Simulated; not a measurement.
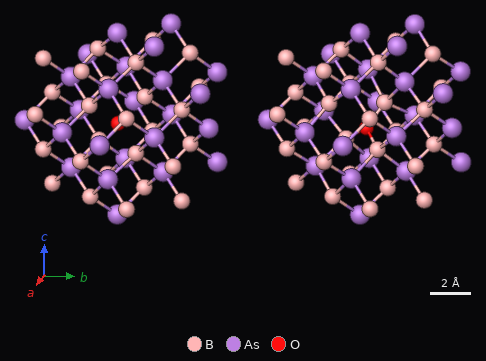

Two geometries of a defect cell of composition B₃₂As₃₁O, drawn at one scale. One is the start of a relaxation, the other its converged end. Style: ball-and-stick. Shown: the atoms within 5.8 Å of the atom that moves most (axes of the cell of the calculation (origin shifted)), slightly off an axis.

Level of theory: DFT, PBEsol, PAW, plane waves. Set-up: plane-wave cutoff 420 eV; k-point mesh 1 × 1 × 1; mesh shifted by (0.25, 0.25, 0.25); collinear spin; atoms relaxed in a fixed cell; force threshold 0.03 eV/Å; at most 80 steps.

### Which of the two is the end point?

The right one is the relaxed one. The atoms of the start lie slightly off their symmetric places, so part of the fall in energy undoes that. After 7 geometry steps the energy has fallen by 1.868 eV per cell of the calculation. The largest force component goes from 1.2 to 0.012 eV/Å. The O atom moves most: 0.45 Å along [−1 1 −1]. By element the largest moves are O 0.45 Å, B 0.36 Å, As 0.15 Å. The cell doesn't change. Near-neighbour distances that change, for instance: B–O 2.093 → 1.632 Å, B–O 2.077 → 1.656 Å, B–O 2.021 → 1.631 Å, As–B 2.040 → 2.167 Å. New bonds form, among them: B–O (2.02 → 1.63 Å), B–O (2.08 → 1.66 Å), B–O (2.09 → 1.63 Å). Bond angles that change, for instance: As–B–As 109.0° → 99.3°, As–B–As 108.3° → 100.1°, B–As–B 108.3° → 116.3°. Cost: 9.1 s on 1 × NVIDIA GB200 with 8 threads of Arm Neoverse-V2, peak memory 1.9 GiB.
